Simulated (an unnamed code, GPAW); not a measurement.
# Ballistic transport through a Rh chain with one Zn atom in line, from relaxation to T(E), part 2 of 4

How well does a Rh chain with one Zn atom in line conduct once its atoms have relaxed, and how much do cheaper levels lose?

GPAW 26.7.0 and the unnamed code; unnamed-code plane waves; relaxation of the junction with the lead ends held; PAW set soft_1 (the session's first sound run).

So far. Step 2 (Relaxing the atoms): The relaxation lowered the energy of the cell by 0.332 eV.

### Step 3. Plane waves, PBE

Plane waves give the reference curve, free of the bias of atom-centred orbitals.

This step: unnamed-code plane waves; Landauer transmission by layers, zero bias; PAW set soft_1 (unnamed code).

The input, input.yaml:

```yaml
crystal:
  lattice:
    - [9.0, 0.0, 0.0]
    - [0.0, 9.0, 0.0]
    - [0.0, 0.0, 39.2866]
  atoms:
    - { symbol: Rh, position: [0.5, 0.5, 0.0292720673] }
    - { symbol: Rh, position: [0.5, 0.5, 0.087816202] }
    - { symbol: Rh, position: [0.5, 0.5, 0.1463603366] }
    - { symbol: Rh, position: [0.5, 0.5, 0.2049044712] }
    - { symbol: Rh, position: [0.5, 0.5, 0.2634486059] }
    - { symbol: Rh, position: [0.5, 0.5, 0.3219927405] }
    - { symbol: Rh, position: [0.5063586959, 0.514134207, 0.378496754] }
    - { symbol: Rh, position: [0.4593032243, 0.4625946071, 0.4339676884] }
    - { symbol: Zn, position: [0.5013426696, 0.5086805807, 0.4998804586] }
    - { symbol: Rh, position: [0.5258888443, 0.453177461, 0.5659174892] }
    - { symbol: Rh, position: [0.4980325693, 0.5150251447, 0.6214900958] }
    - { symbol: Rh, position: [0.5, 0.5, 0.6780072595] }
    - { symbol: Rh, position: [0.5, 0.5, 0.7365513941] }
    - { symbol: Rh, position: [0.5, 0.5, 0.7950955288] }
    - { symbol: Rh, position: [0.5, 0.5, 0.8536396634] }
    - { symbol: Rh, position: [0.5, 0.5, 0.912183798] }
    - { symbol: Rh, position: [0.5, 0.5, 0.9707279327] }
kpoints:
  mp_grid: { grid: [1, 1, 2] }
hamiltonian:
  xc: pbe
  pseudopotentials: { kind: paw, paw: { folder: soft_1 } }
scf:
  occupations: { method: fermi_dirac, width: 0.1 }
output:
  transmission:
    leads: [[0, 1]]
    e_range: [-2, 2]
    de: 0.025
    kmesh: [1, 1]
    reduced_basis: true
  write_potential: true
  write_density: true
  volumetric_format: npy
  elf: true
```

Started as:

```
$ dft run input.yaml --threads 4 --pin off --max-ram 8192MiB --backend cpu --events-out ev --progress --plain --runs-dir out
```

Numbers of over 12 decimals in the logs are rounded to 6 here.

The program printed:

```text
[...]
Crystal: 17 atoms, lattice volume = 3182.215 Å³
Basis set: ecut = 420 eV, 62119 PW (Γ)
Bands: 171, of which v1, the nominal top of the filled ones, is band 142 counted from 1 (141 counted from 0)
Symmetry: 1 space group operations
[...]
k-points: 2
[...]
SCF iter   1: F=—  HF=-105716.324961 eV  |F-HF|=—  |Δ(HF+E_count)|=         —  Δρ=2.44e-2  dr2=1.20e1  ethr=3.10e-3  ⟨swp⟩=6.0  Hψ=1233  notcnv=0  defer=1
[...]
SCF iter  13: F=-105713.448613 eV  HF=-105713.448613 eV  |F-HF|=6.26e-8  |Δ(HF+E_count)|=   4.57e-8  Δρ=1.12e-6  dr2=7.45e-8  ethr=3.52e-11  ⟨swp⟩=15.5  Hψ=935  notcnv=0
SCF 1 converged in 13 iterations: F = -105713.448613 eV  dr2 = 7.45e-8
[...]
transmission: 49 of 294 steps passed
transmission: 98 of 294 steps passed
[...]
transmission: 294 of 294 steps passed
WARN: The output density's exchange-correlation potential varies sharply where the density is thin. Do not read a vacuum level from v_tot or v_xc, or from such a field of the output density. On a cell that repeats whose density bears no net charge and no dipole along the vacuum's axis use v_es (v_loc + v_h of the components); under efield.dipole_correction with no amplitude use v_es + v_field, which holds any externa [...]
SCF converged after 13 iterations
Free energy (F): -105713.448613 eV
[...]
Internal energy: -105711.862860 eV  (E = F + TS)
E sigma→0 (E₀):  -105712.655736 eV
Entropy (-TS):   -1.585753 eV (-93.280 meV/atom)
Fermi energy:    -3.192896 eV
[...]
--- Band table (eV) ---
  k-point 0: bands = [... 138 lower, -3.3322, -3.3201, -3.3187, -3.2901, -3.2823, -3.1818, -3.0377, -3.0361, ... 25 higher]
  k-point 1: bands = [... 138 lower, -3.3228, -3.3201, -3.2928, -3.2921, -3.2425, -3.1765, -3.1557, -3.0354, ... 25 higher]
--- Transmission ---
  basis      : 717 plane waves across, 49 finite elements along
  points     : 1, standing for a mesh of 1 x 1
  filling    : by the input's occupations and mesh, since the crystals that have channels conduct as metals do. If one of these is a semiconductor, that mesh has misplaced its level
  energies   : 161 from -2.000000 to 2.000000 eV about the Fermi level, 0.025000 eV apart; the leads are filled to 0.000000 eV, and channels, transmission and decay are at 0.000000 eV
  crystal 0  : Rh1, at the sites [0, 1], period 2.3000 Å, over 27.60 Å; its Hamiltonian steps by up to 6.6 meV
    offset         : up to 0.0000 Å between an atom of the period and one for which it stands
    filled         : 65.8 meV over the level at which it is neutral
    channels       : 4.000000e0 a spin
    conductance    : 3.8998e14 S/m² at 300 K; may be off by some 0.0 % by where its bands' edges are placed, 14.7 % from the distance to neutral
  junction   : crystal 0 to crystal 0, 0.70 to 37.68 Å
    transmission   : 9.826678e-1 a spin
    error estimate : 1.666935e-4 a spin from the reduction of the transverse basis, at the most 2.300383e-3 at -0.225000 eV
    conductance    : 9.5130e13 S/m² at 300 K (9.5090e13 on every other energy)
    error estimate : 0.0 % from the energy spacing and 0.0 % from band edges of the leads and from resonances (wavevectors taken as independent; lower de), 0.0 % from the reduction of the transverse basis, 0.6 % from the steps of its leads' Hamiltonians or their offsets (lay more layers), 6.6 % from the distance to neutral
    resistance     : 7.9477e-3 Ω µm² beyond half of each lead's own
```

Wall time 2.6 min (4 threads of Arm Neoverse V1, shared host); peak memory 4.9 GiB.

This step gave:

```
free energy                                             : -105713.4486 eV
lead level                                              : 0 eV from the Fermi level
transmission at the Fermi level (one spin)              : 0.9827
open channels of the lead at the Fermi level (one spin) : 4
step of the potential along the lead                    : 6.6 meV
offset of the lead                                      : 0 Å
filling of the lead less its bulk value, in size        : 65.8 meV
conductance                                             : 0.9945 G₀
```

One spin. The transmission, zone mean by energy, zero at the Fermi level:

```
energy (eV)  transmission, zone mean
    -2.0000                    0.707
    -1.7500                    0.670
    -1.5000                    0.537
    -1.2500                    0.626
    -1.0000                    0.537
    -0.9000                     1.02
    -0.7500                    0.650
    -0.5000                    0.682
    -0.2500                     1.33
     0.0000                    0.983
     0.2500                    0.996
     0.5000                     1.02
     0.7500                     1.05
     1.0000                    0.999
     1.2500                    0.969
     1.5000                    0.966
     1.7500                    0.954
     2.0000                    0.943
```

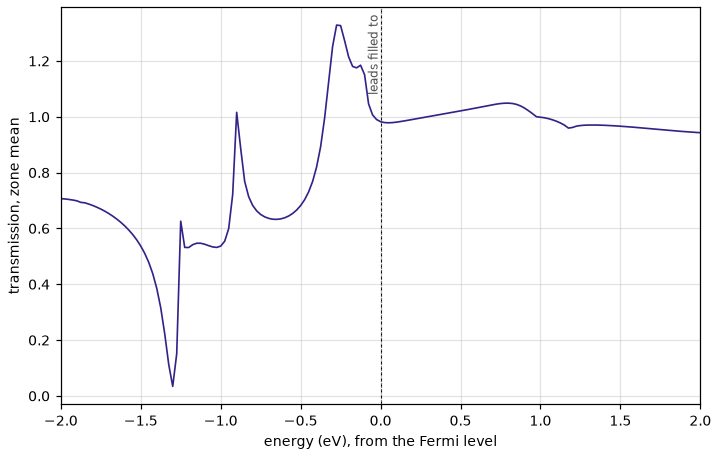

Transmission, zone mean, plotted against energy.

One spin. The open channels, zone mean by energy, zero at the Fermi level:

```
energy (eV)  open channels, zone mean
    -2.0000                         3
    -1.7500                         3
    -1.5000                         3
    -1.2500                         3
    -1.0000                         5
    -0.7500                         6
    -0.5000                         6
    -0.2500                         6
     0.0000                         4
     0.2500                         4
     0.5000                         4
     0.7500                         4
     1.0000                         3
     1.2500                         1
     1.5000                         1
     1.7500                         1
     2.0000                         1
```

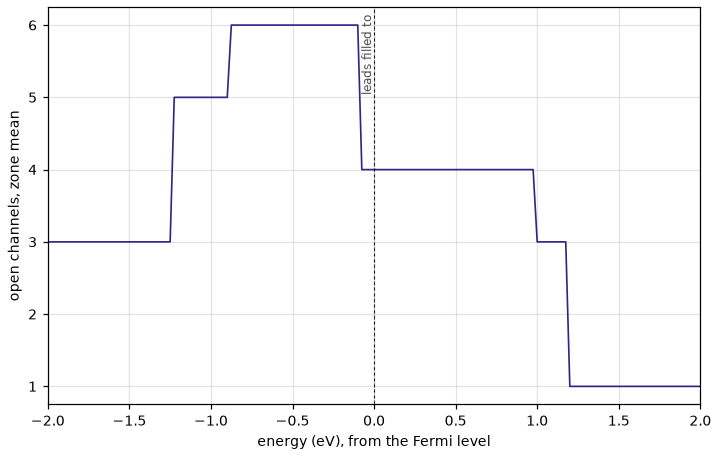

Open channels, zone mean, plotted against energy.

Crystal 0, spin -, k parallel (0, 0); distinct values, listed up to 1.5 1/Å. Table of Im kz of the slowest decaying states by energy, zero at the Fermi level:

```
energy (eV)  decay 1 (Å⁻¹)  decay 2 (Å⁻¹)  decay 3 (Å⁻¹)  decay 4 (Å⁻¹)
     -2.000          0.593          0.688          0.689           1.31
     -1.500          0.417          0.418          0.439           1.26
     -1.000          0.184           1.21           1.25           1.36
     -0.500           1.15           1.20           1.31           1.44
      0.000          0.218          0.218           1.10           1.14
      0.500          0.534           1.04           1.08           1.20
      1.000         0.0556          0.684          0.684          0.980
      1.500          0.131          0.132          0.279          0.783
      2.000          0.180          0.180          0.381          0.856
```

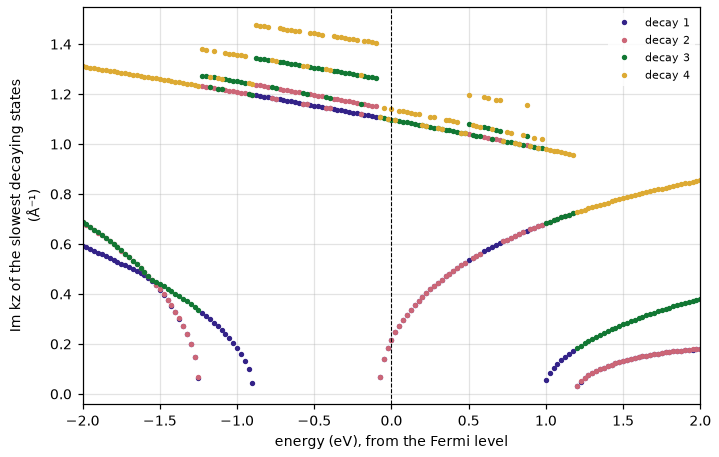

Im kz of the slowest decaying states, plotted against energy.

Crystal 0, spin -, k parallel (0, 0). Re kz of states that move upwards against energy, zero at the Fermi level:

```
energy (eV)  channel 1 (Å⁻¹)  channel 2 (Å⁻¹)  channel 3 (Å⁻¹)  channel 4 (Å⁻¹)  channel 5 (Å⁻¹)  channel 6 (Å⁻¹)
     -2.000           -0.721           -0.721            0.678                -                -                -
     -1.500           -0.619           -0.619            0.741                -                -                -
     -1.000           -0.523           -0.523            0.432            0.433            0.807                -
     -0.500           -0.430           -0.430            0.352            0.829            0.829            0.882
      0.000           -0.337           -0.337            0.526            0.971                -                -
      0.500           -0.238           -0.237            0.647             1.09                -                -
      1.000           -0.113           -0.113            0.740                -                -                -
      1.500            0.816                -                -                -                -                -
      2.000            0.880                -                -                -                -                -
```

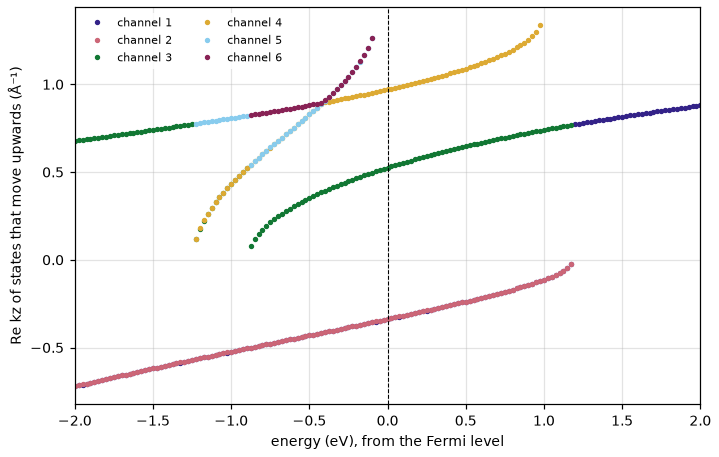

Re kz of states that move upwards against energy.

The electrostatic potential energy of an electron (with the applied field's), less the Fermi level, planar mean oscillates, so the rows of the table below give means over windows of 2.33 Å about each position, cut where the curve ends. Its first 14 maxima inside the range that stand out by 2 % of the span (Å: eV): 2.3: 4.89, 4.7: 4.88, 6.8: 4.87, 9.2: 4.87, 11.5: 4.83, 13.8: 4.74, 16.0: 4.54, 18.3: 4.48, 21.0: 4.48, 23.3: 4.55, 25.5: 4.74, 27.8: 4.83, 30.1: 4.87, 32.4: 4.87. Its first 14 minima: 1.2: 3.06, 3.5: 3.07, 5.8: 3.07, 8.0: 3.06, 10.3: 3.03, 12.7: 2.98, 14.8: 2.92, 17.0: 2.69, 19.6: 2.78, 22.3: 2.69, 24.4: 2.92, 26.6: 2.98, 29.0: 3.03, 31.3: 3.06.

Electrostatic potential energy of an electron (with the applied field's), less the Fermi level, planar mean against z; means over each step:

```
z (Å)  electrostatic potential energy of an electron (with the applied field's), less the Fermi level, planar mean (eV)
 1.17                                                                                                              4.00
 3.50                                                                                                              4.00
 5.83                                                                                                              3.99
 8.16                                                                                                              3.98
10.48                                                                                                              3.96
12.82                                                                                                              3.90
15.14                                                                                                              3.78
17.48                                                                                                              3.63
19.80                                                                                                              3.66
22.13                                                                                                              3.62
24.46                                                                                                              3.82
26.80                                                                                                              3.91
29.12                                                                                                              3.96
31.45                                                                                                              3.98
33.79                                                                                                              3.99
36.12                                                                                                              4.00
38.45                                                                                                              3.79
```

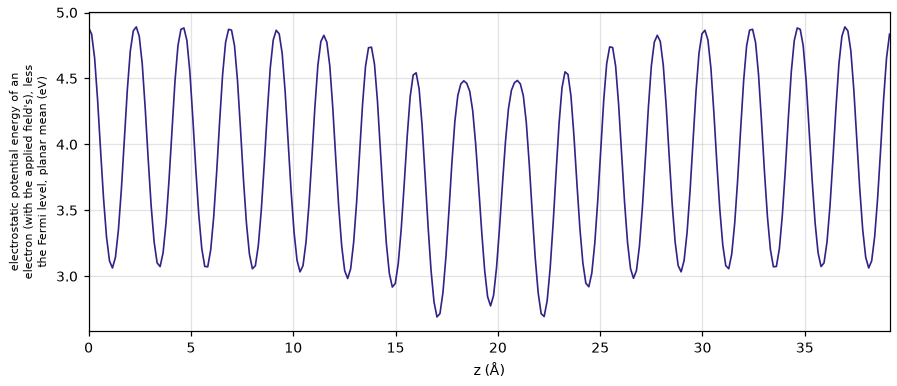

Electrostatic potential energy of an electron (with the applied field's), less the Fermi level, planar mean, plotted against z.

The valence density, planar mean oscillates, so the rows of the table below give means over windows of 2.33 Å about each position, cut where the curve ends. Its first 14 maxima inside the range that stand out by 2 % of the span (Å: e/Å³): 1.2: 0.199, 3.5: 0.198, 5.8: 0.196, 8.0: 0.197, 10.3: 0.199, 12.7: 0.200, 14.8: 0.200, 17.0: 0.197, 19.6: 0.198, 22.3: 0.197, 24.4: 0.200, 26.6: 0.200, 29.0: 0.199, 31.3: 0.197. Its first 14 minima: 2.3: 0.0219, 4.7: 0.0222, 6.8: 0.0222, 9.2: 0.0219, 11.5: 0.0218, 13.8: 0.0254, 16.0: 0.0258, 18.5: 0.0119, 20.8: 0.0118, 23.3: 0.0257, 25.5: 0.0254, 27.8: 0.0218, 30.1: 0.0219, 32.4: 0.0222.

Table of valence density, planar mean by z; means over each step:

```
z (Å)  valence density, planar mean (e/Å³)
 1.17                               0.0904
 3.50                               0.0904
 5.83                               0.0903
 8.16                               0.0904
10.48                               0.0905
12.82                               0.0911
15.14                               0.0924
17.48                               0.0867
19.80                               0.0621
22.13                               0.0895
24.46                               0.0916
26.80                               0.0906
29.12                               0.0905
31.45                               0.0905
33.79                               0.0904
36.12                               0.0905
38.45                                0.107
```

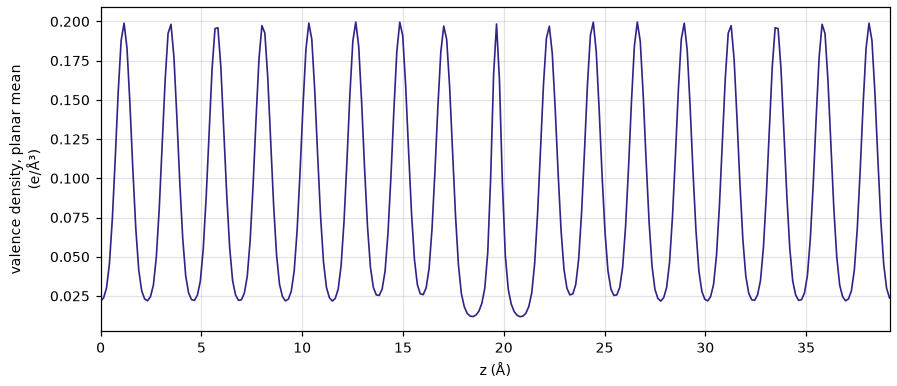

Valence density, planar mean, plotted against z.

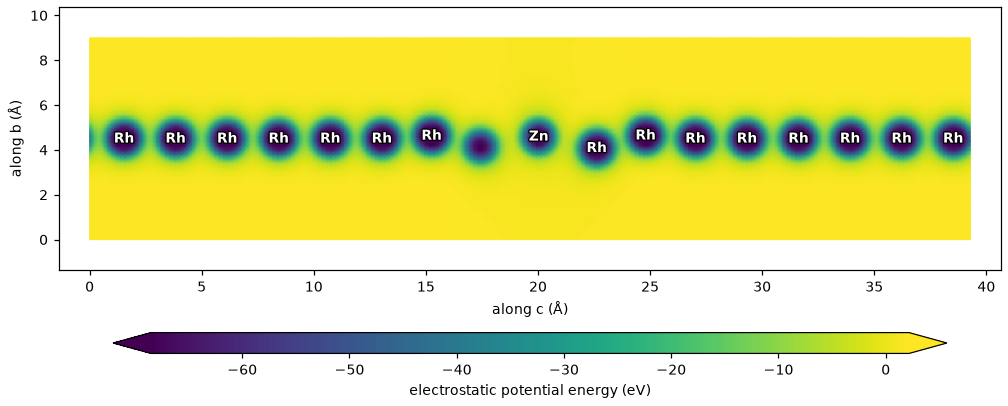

Electrostatic potential energy in the cb plane at fractional x = 0.506, with atoms of Rh and Zn within 0.2 Å of it. With pseudopotentials it is smooth inside the atoms' cores, unlike the true potential.

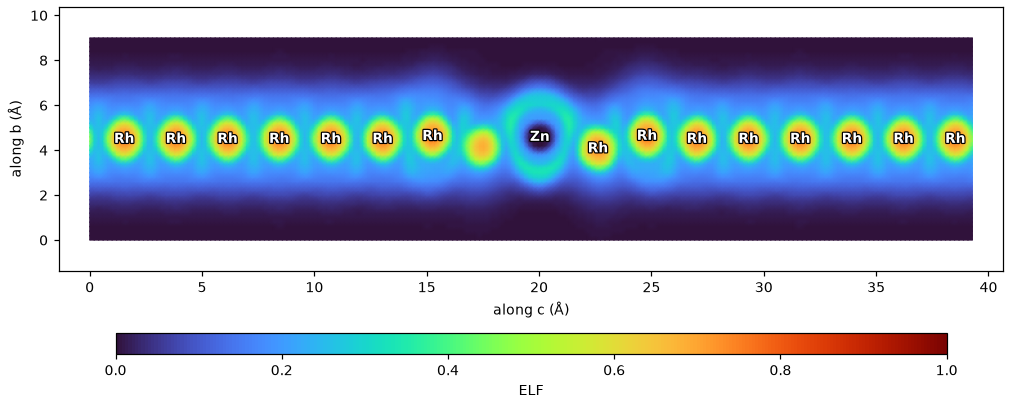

ELF in the cb plane at fractional x = 0.506, with atoms of Rh and Zn within 0.2 Å of it. It is the smooth field of the valence electrons, not physical close to the nuclei.

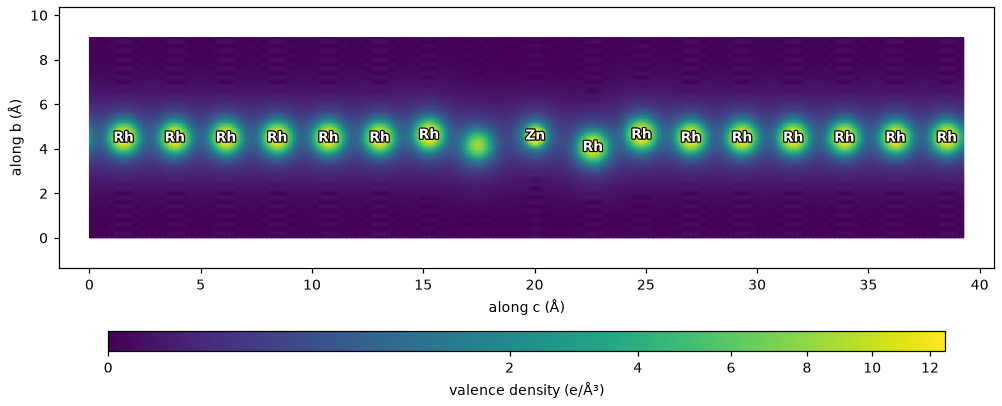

Valence density in the cb plane at fractional x = 0.506, with atoms of Rh and Zn within 0.2 Å of it. It is the smooth field of the valence electrons, not physical close to the nuclei. The colour scale is stretched toward low values.

The largest of the program's own error estimates on the conductance is 6.6 %. T at the Fermi level is 0.983 of 4 open channels a spin.

(Part 2 of 4 ends here.)

[Logs are printed without paths, hosts, clocks, repeated set-up lines and the standing remarks that a program may print on its own settings, such as how far it seeks lower states.]

[Hosts, paths, dates, database ids (printed as entryN), source tags and the programs' standing remarks are cut or masked in the printed files.]
